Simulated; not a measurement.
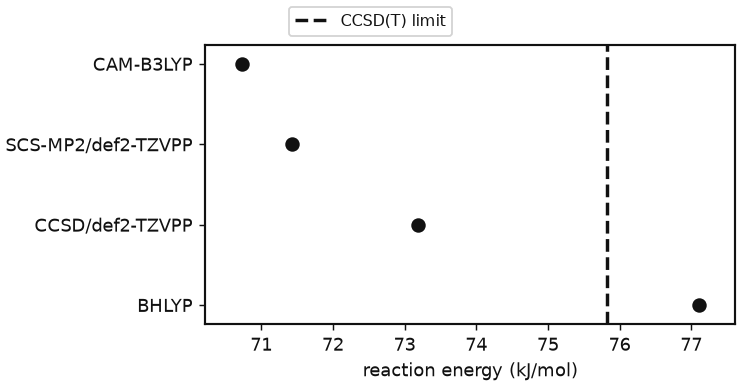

Electronic reaction energy of MgH₂S₂ ([SH][Mg][SH]) + NH₃ (N) → MgNH₃S ([NH2][Mg][SH]) + H₂S (S) (SMILES in brackets) at several levels (functionals in def2-TZVPP unless a basis is named), isolated molecules at PBE0-D4 triple-zeta geometries, minima by their frequencies, no zero-point or thermal terms. The line is frozen-core CCSD(T) at the basis limit (MP2 extrapolated from triple and quadruple zeta, plus CCSD(T) less MP2 in a smaller set). The distance of SCS-MP2/def2-TZVPP and CCSD/def2-TZVPP to the limit includes basis error.

**What do zero-point energy and temperature add?**

Zero-point change −10.3 kJ/mol; at 298.15 K and 1 bar the CCSD(T) limit plus thermal terms gives an enthalpy of reaction of 65.8 and a free energy of 62.8 kJ/mol (harmonic PBE0-D4 modes, ideal gas).

**Give the values.**

```
             level  kJ/mol  less CCSD(T) limit
         CAM-B3LYP    70.7                −5.1
SCS-MP2/def2-TZVPP    71.4                −4.4
   CCSD/def2-TZVPP    73.2                −2.6
             BHLYP    77.1                 1.3
     CCSD(T) limit    75.8                 0.0
```

Caveats: outer-core shells are correlated without core-valence functions, which makes the correlated values less sure.
